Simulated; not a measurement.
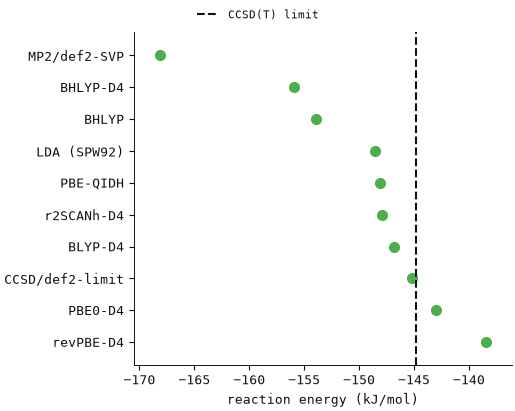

Electronic reaction energy of ZnBH₂F ([BH2][Zn][F]) + SiH₃OF (O[SiH2]F) → BSiH₄OF (BO[SiH2]F) + ZnHF ([F][ZnH]) (SMILES in brackets) at several levels (functionals in def2-TZVPP unless a basis is named), isolated molecules at PBE0-D4 triple-zeta geometries, minima by their frequencies, no zero-point or thermal terms. The line is frozen-core CCSD(T) at the basis limit (MP2 extrapolated from triple and quadruple zeta, plus CCSD(T) less MP2 in a smaller set). Choice of cores on heavy atoms: Zn/Cu 3s3p. PBE-QIDH holds a correlation term that converges slowly with the basis, so part of the distance to the limit is basis error. No dispersion term is added to BHLYP and PBE-QIDH. The distance of MP2/def2-SVP to the limit includes basis error. The limit lies 4.5 kJ/mol from CCSD(T)/def2-TZVPP, so the line itself is uncertain by a part of that.

Question: Which level comes closest to the line (CCSD(T) limit), and which misses most?

Answer: Closest CCSD/def2-limit (−145.2 kJ/mol), against −144.9 kJ/mol; farthest MP2/def2-SVP (−168.1 kJ/mol).

Question: Give the values.

Answer:
| level | kJ/mol | less CCSD(T) limit |
| --- | --- | --- |
| MP2/def2-SVP | −168.1 | −23.3 |
| BHLYP-D4 | −156.0 | −11.1 |
| BHLYP | −153.9 | −9.0 |
| LDA (SPW92) | −148.5 | −3.7 |
| PBE-QIDH | −148.1 | −3.2 |
| r2SCANh-D4 | −147.9 | −3.1 |
| BLYP-D4 | −146.8 | −1.9 |
| CCSD/def2-limit | −145.2 | −0.3 |
| PBE0-D4 | −143.0 | 1.9 |
| revPBE-D4 | −138.5 | 6.4 |
| CCSD(T) limit | −144.9 | 0.0 |

Caveats: no scalar relativity up to krypton; one conformer of each flexible molecule.
